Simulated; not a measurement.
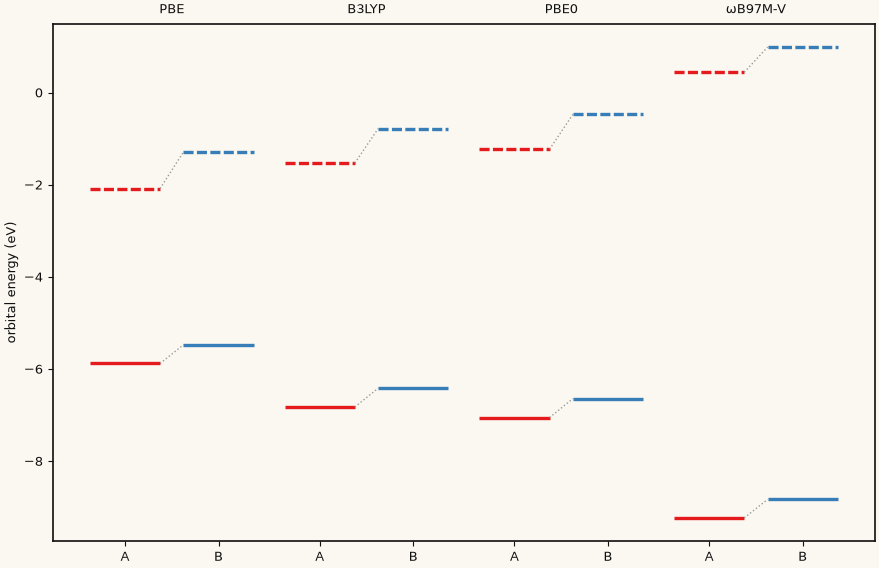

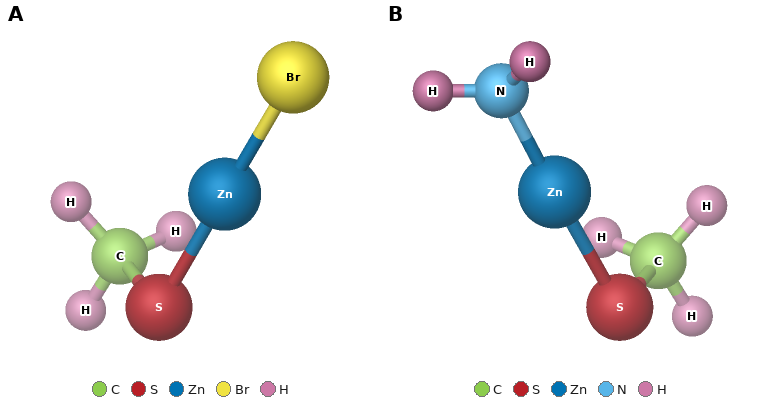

One change: A, CH₃BrSZn (SMILES C[S][Zn][Br]), becomes B, CH₅NSZn (SMILES C[S][Zn][NH2]). Br on Zn is replaced by NH₂. HOMO (solid) and LUMO (dashed) computed in def2-TZVPP at PBE0-D4/def2-TZVP geometries, both minima by their frequencies, gas phase. Empty levels above zero depend strongly on the basis.

### What does the change do to HOMO and LUMO?

PBE: the HOMO rises by 0.41 eV, the LUMO rises by 0.80 eV, and the separation goes from 3.80 to 4.19 eV. B3LYP: the HOMO rises by 0.41 eV, the LUMO rises by 0.75 eV, and the separation goes from 5.30 to 5.64 eV. PBE0: the HOMO rises by 0.41 eV, the LUMO rises by 0.76 eV, and the separation goes from 5.82 to 6.17 eV. ωB97M-V: the HOMO rises by 0.40 eV, the LUMO rises by 0.55 eV, and the separation goes from 9.67 to 9.82 eV.

### Do the functionals agree on the effect?

They agree on the direction for both levels; the HOMO shift lies between 0.40 and 0.41 eV and the LUMO shift between 0.55 and 0.80 eV, while the separations themselves differ by up to 5.9 eV between functionals.

Note: one conformer of each flexible molecule.
